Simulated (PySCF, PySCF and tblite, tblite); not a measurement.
# C5H8O2: a path driven as rotation about a bond, and NMR exchange

Aim: the barrier and rate of rotation about a bond in C5H8O2 (`CC(=O)/C=C(/C)O`), and what it does to NMR lines.

Programs: PySCF 2.14.0 with density-fitted response routines of our own, and tblite 0.8.0. All values are computed, except where a source is named. Atoms count from 0 throughout.

## 1. The molecule as given

15 atoms, charge 0, multiplicity 1; geometry from: force field or distance geometry start.

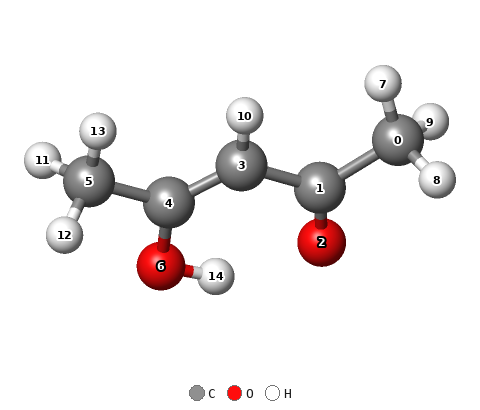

The starting geometry (carbon grey, oxygen red, hydrogen white), atoms numbered.

## 2. GFN2-xTB relaxation, start minimum

What the job is given:

```
{"job": {"xc": "GFN2-xTB", "basis": "xTB", "kind": "relax"}, "charge": 0, "multiplicity": 1}
C      2.430600     0.517100     0.768600
C      1.039600     0.841300     0.244100
O      0.715800     1.982500    -0.027900
C      0.096800    -0.290100     0.065300
C     -1.154300    -0.124100    -0.376900
C     -2.121900    -1.253900    -0.572900
O     -1.668900     1.114900    -0.731000
H      2.469500    -0.478100     1.207300
H      3.143600     0.581600    -0.051900
H      2.680600     1.235700     1.556800
H      0.459800    -1.286900     0.328100
H     -3.011200    -1.098900     0.048300
H     -2.433400    -1.314200    -1.607900
H     -1.675700    -2.218300    -0.293500
H     -0.975400     1.799500    -0.578500
```

Command:

```bash
$ OMP_NUM_THREADS=1 python ens_run.py task.json out
```

The driver reads the study from task.json and runs its stages one after another.

Output:

```text
step      E/eV     max force
  0    -623.08085    2.240
  1    -623.16480    1.157
  2    -623.18626    0.398
  3    -623.19760    0.278
  4    -623.20497    0.256
  5    -623.20885    0.187
  6    -623.21219    0.183
  7    -623.21463    0.104
  8    -623.21627    0.099
  9    -623.21771    0.110
 10    -623.21938    0.103
 11    -623.22078    0.104
 12    -623.22165    0.069
 13    -623.22216    0.053
 14    -623.22252    0.045
 15    -623.22276    0.041
 16    -623.22291    0.032
 17    -623.22304    0.032
 18    -623.22320    0.042
 19    -623.22338    0.039
 20    -623.22353    0.033
 21    -623.22365    0.029
 22    -623.22377    0.034
 23    -623.22394    0.042
 24    -623.22409    0.034
 25    -623.22420    0.030
 26    -623.22428    0.032
 27    -623.22438    0.027
 28    -623.22450    0.035
 29    -623.22460    0.028
 30    -623.22466    0.016
 31    -623.22469    0.017
 32    -623.22473    0.019
 33    -623.22477    0.020
 34    -623.22481    0.020
 35    -623.22486    0.022
 36    -623.22494    0.029
 37    -623.22506    0.036
 38    -623.22527    0.042
 39    -623.22561    0.059
 40    -623.22618    0.080
 41    -623.22712    0.094
 42    -623.22847    0.089
 43    -623.22968    0.076
 44    -623.21845    0.550
 45    -623.23084    0.072
 46    -623.23144    0.071
 47    -623.22994    0.348
 48    -623.23318    0.061
 49    -623.23383    0.066
 50    -623.23416    0.224
 51    -623.23527    0.081
 52    -623.23584    0.073
 53    -623.23802    0.142
 54    -623.23882    0.054
 55    -623.23944    0.053
 56    -623.24025    0.078
 57    -623.24067    0.042
 58    -623.24089    0.032
 59    -623.24114    0.039
 60    -623.24129    0.054
 61    -623.24155    0.046
 62    -623.24178    0.053
 63    -623.24201    0.046
 64    -623.24225    0.050
 65    -623.24253    0.042
 66    -623.24264    0.078
 67    -623.24303    0.038
 68    -623.24319    0.030
 69    -623.24339    0.035
 70    -623.24345    0.026
 71    -623.24348    0.014
 72    -623.24353    0.015
 73    -623.24357    0.018
 74    -623.24365    0.022
 75    -623.24371    0.025
 76    -623.24375    0.017
 77    -623.24379    0.018
 78    -623.24384    0.019
 79    -623.24390    0.025
 80    -623.24395    0.024
 81    -623.24401    0.016
 82    -623.24405    0.015
 83    -623.24409    0.014
 84    -623.24411    0.012
 85    -623.24413    0.012
 86    -623.24415    0.012
 87    -623.24417    0.010
 88    -623.24418    0.006
 89    -623.24419    0.006
 90    -623.24419    0.006
 91    -623.24420    0.006
 92    -623.24421    0.006
 93    -623.24421    0.005
 94    -623.24422    0.005
 95    -623.24422    0.006
 96    -623.24423    0.007
 97    -623.24424    0.006
 98    -623.24424    0.005
 99    -623.24425    0.005
100    -623.24425    0.005
101    -623.24426    0.004
102    -623.24426    0.004
103    -623.24426    0.005
104    -623.24426    0.004
105    -623.24427    0.002
```

Gain 0.163 eV; displacement 0.33 Å root mean square.

## 3. Relaxed scan, rotation

What the job is given:

```
{"job": {"xc": "GFN2-xTB", "basis": "xTB", "coordinate": [["t", [0, 1, 3, 4], 0.25], ["t", [0, 1, 3, 10], 0.25], ["t", [2, 1, 3, 4], 0.25], ["t", [2, 1, 3, 10], 0.25]], "kind": "drive"}, "charge": 0, "multiplicity": 1}
C      2.390685     0.524047     0.757971
C      0.988007     0.838325     0.307023
O      0.605553     2.002992     0.171766
C      0.132861    -0.290376     0.047203
C     -1.151969    -0.116691    -0.365984
C     -2.078938    -1.252809    -0.653859
O     -1.678839     1.082298    -0.548432
H      2.358825    -0.055592     1.678346
H      2.894805    -0.071518    -0.000557
H      2.943100     1.444620     0.925561
H      0.527496    -1.281894     0.184894
H     -2.985034    -1.138746    -0.061798
H     -2.369359    -1.223743    -1.702868
H     -1.612392    -2.206714    -0.432079
H     -0.969216     1.753791    -0.329097
```

Output:

```text
point  coordinate     E/eV
  0    -75.700     -623.20361
  1    -61.300     -623.08847
  2    -46.500     -622.92366
  3    -31.200     -622.76074
  4    -15.700     -622.64229
  5     -0.100     -622.60055
  6     15.300     -622.60556
  7     30.300     -622.64057
  8     45.500     -622.70037
  9     60.400     -622.74809
 10     75.200     -622.77245
 11     90.000     -622.77854
```

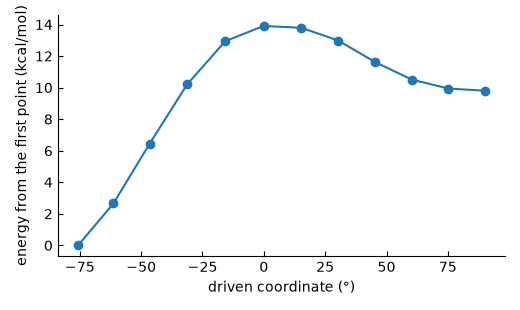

Energy along the scan.

## 4. Nudged elastic band, leg 1

Changed since step 3:

```diff
@@ -1,2 +1,2 @@
-{"job": {"xc": "GFN2-xTB", "basis": "xTB", "coordinate": [["t", [0, 1, 3, 4], 0.25], ["t", [0, 1, 3, 10], 0.25], ["t", [2, 1, 3, 4], 0.25], ["t", [2, 1, 3, 10], 0.25]], "kind": "drive"}, "charge": 0, "multiplicity": 1}
+{"job": {"xc": "GFN2-xTB", "basis": "xTB", "kind": "neb"}, "charge": 0, "multiplicity": 1}
 C      2.390685     0.524047     0.757971
```

Output:

```text
image   E - E0 / eV
  0       0.0000
  1       0.2478
  2       0.6034
  3       0.6367
  4       0.5578
  5       0.4844
  6       0.4638
```

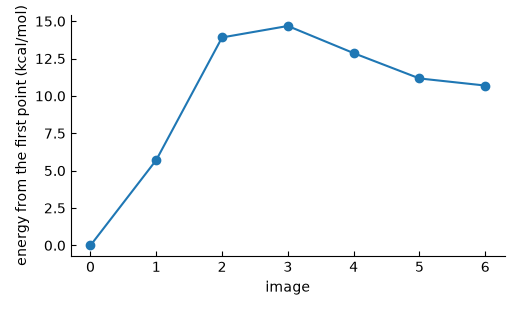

Energy along the band.

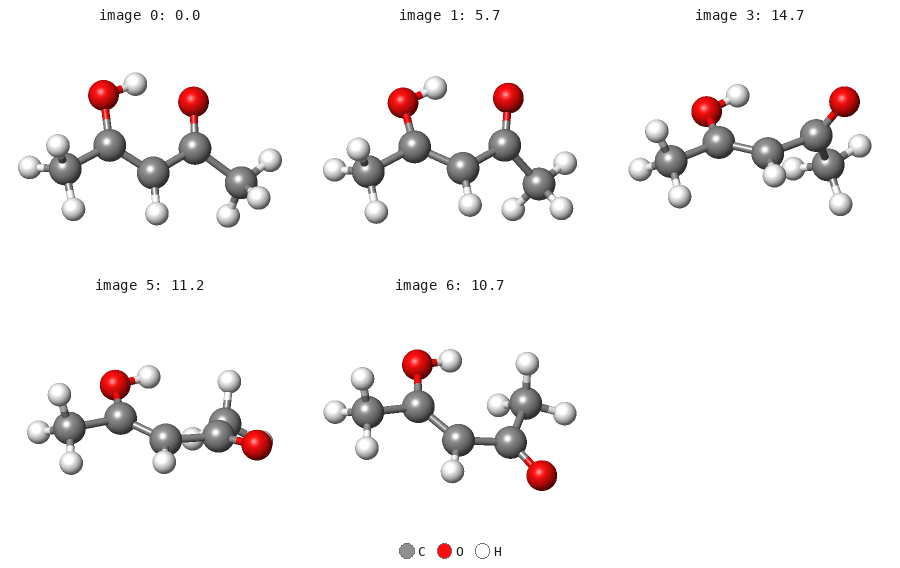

Images along the band, with energies in kcal/mol.

## 5. Saddle search, leg 1

What the job is given:

```
{"job": {"xc": "GFN2-xTB", "basis": "xTB", "kind": "saddle"}, "charge": 0, "multiplicity": 1}
C      2.143327     0.686113     0.302586
C      0.854376     0.780562     1.088578
O      0.689492     1.585352     1.972239
C     -0.162797    -0.241373     0.715109
C     -0.917411    -0.211958    -0.382332
C     -1.927798    -1.260516    -0.730375
O     -0.882112     0.790300    -1.301543
H      2.665347    -0.211299     0.634286
H      1.950610     0.577962    -0.762039
H      2.774738     1.550184     0.493368
H     -0.306246    -1.027662     1.438793
H     -2.919300    -0.936105    -0.420761
H     -1.942660    -1.395898    -1.809878
H     -1.695200    -2.200824    -0.242506
H     -0.324366     1.515161    -0.995526
```

Output:

```text
step      E/eV     max force
  0    -622.60761   0.0521
  1    -622.60072   0.1514
  2    -622.60469   0.0443
  3    -622.60276   0.0585
  4    -622.60065   0.0842
  5    -622.59999   0.1707
  6    -622.60066   0.0302
  7    -622.60052   0.0282
  8    -622.60062   0.0236
  9    -622.60068   0.0160
 10    -622.59949   0.1463
 11    -622.60070   0.0045
 12    -622.60070   0.0000
lowest wavenumbers (cm-1): -95.8 87.3 112.8 121.9 141.6 328.1
```

Point group C1; 1 imaginary mode, 96i cm⁻¹, carried by O2, O6, C0. Steps downhill from it reached both ends.

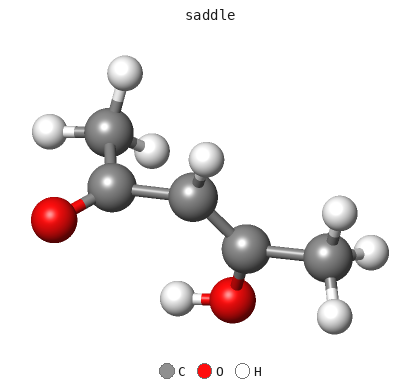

The saddle point.

## 6. Shieldings, start: PBE0/pcSseg-1 in methanol

What the job is given:

```
{"job": {"kind": "nmr", "xc": "PBE0", "basis": "pcSseg-1", "solvent": "methanol", "pop": false}, "charge": 0, "multiplicity": 1}
C      2.390685     0.524047     0.757971
C      0.988007     0.838325     0.307023
O      0.605553     2.002992     0.171766
C      0.132861    -0.290376     0.047203
C     -1.151969    -0.116691    -0.365984
C     -2.078938    -1.252809    -0.653859
O     -1.678839     1.082298    -0.548432
H      2.358825    -0.055592     1.678346
H      2.894805    -0.071518    -0.000557
H      2.943100     1.444620     0.925561
H      0.527496    -1.281894     0.184894
H     -2.985034    -1.138746    -0.061798
H     -2.369359    -1.223743    -1.702868
H     -1.612392    -2.206714    -0.432079
H     -0.969216     1.753791    -0.329097
```

Output:

```text
coarse grid: 12568 points
cycle   1  E = -345.1732437732  dE =  1.052e+00  |g| = 8.870e-01  |ddm| = 3.427e+00
cycle   2  E = -344.9258835411  dE =  2.474e-01  |g| = 1.455e+00  |ddm| = 1.774e+00
cycle   3  E = -345.3113139409  dE = -3.854e-01  |g| = 2.121e-01  |ddm| = 1.321e+00
cycle   4  E = -345.3204860060  dE = -9.172e-03  |g| = 5.377e-02  |ddm| = 1.906e-01
cycle   5  E = -345.3208887862  dE = -4.028e-04  |g| = 2.374e-02  |ddm| = 4.512e-02
cycle   6  E = -345.3209981236  dE = -1.093e-04  |g| = 4.706e-03  |ddm| = 1.921e-02
cycle   7  E = -345.3210018753  dE = -3.752e-06  |g| = 1.701e-03  |ddm| = 4.095e-03
final grid: 121432 points
cycle   8  E = -345.3813665984  dE = -2.382e-05  |g| = 1.370e-02  |ddm| = 3.155e-02
cycle   9  E = -345.3812966748  dE =  6.992e-05  |g| = 2.371e-02  |ddm| = 2.681e-02
cycle  10  E = -345.3814021611  dE = -1.055e-04  |g| = 1.913e-03  |ddm| = 1.779e-02
cycle  11  E = -345.3814028650  dE = -7.039e-07  |g| = 3.817e-04  |ddm| = 1.452e-03
cycle  12  E = -345.3814028851  dE = -2.017e-08  |g| = 1.694e-04  |ddm| = 3.443e-04
cycle  13  E = -345.3814028906  dE = -5.441e-09  |g| = 3.105e-05  |ddm| = 1.429e-04
cycle  14  E = -345.3814028908  dE = -1.967e-10  |g| = 1.002e-05  |ddm| = 3.177e-05
converged SCF energy = -345.3814028908

GIAO shielding tensors (ppm)
atom      isotropic    diamagn.    paramagn.     s11        s22        s33       span
  0 C      154.918     250.434     -95.516    132.363    140.803    191.587     59.225
  1 C      -21.993     249.716    -271.710    -92.817    -76.521    103.358    196.175
  2 O     -133.679     405.995    -539.674   -482.756   -256.389    338.109    820.865
  3 C       83.106     262.804    -179.698    -18.513    122.013    145.819    164.332
  4 C       -0.858     253.753    -254.611   -100.327     -8.510    106.263    206.590
  5 C      162.771     248.245     -85.474    144.939    152.894    190.480     45.541
  6 O      154.863     395.990    -241.127      4.192    144.808    315.589    311.398
  7 H       29.086      29.175      -0.089     25.791     28.503     32.964      7.172
  8 H       29.087      29.174      -0.088     25.794     28.495     32.971      7.177
  9 H       29.915      28.196       1.719     26.517     28.369     34.860      8.343
 10 H       25.895      36.405     -10.511     22.816     23.941     30.927      8.111
 11 H       29.434      27.556       1.878     25.869     27.470     34.963      9.094
 12 H       29.343      27.554       1.789     25.918     27.202     34.910      8.991
 13 H       29.806      29.666       0.140     25.635     29.095     34.689      9.054
 14 H       17.477      32.840     -15.364      4.806     16.125     31.499     26.692
```

It took 16 s on 1 thread of Arm Neoverse V1, shared host; peak memory 0.84 GiB.

Key values: HOMO -7.07 eV, LUMO -1.17 eV; dipole 4.09 D.

[end of part 1 of 2]
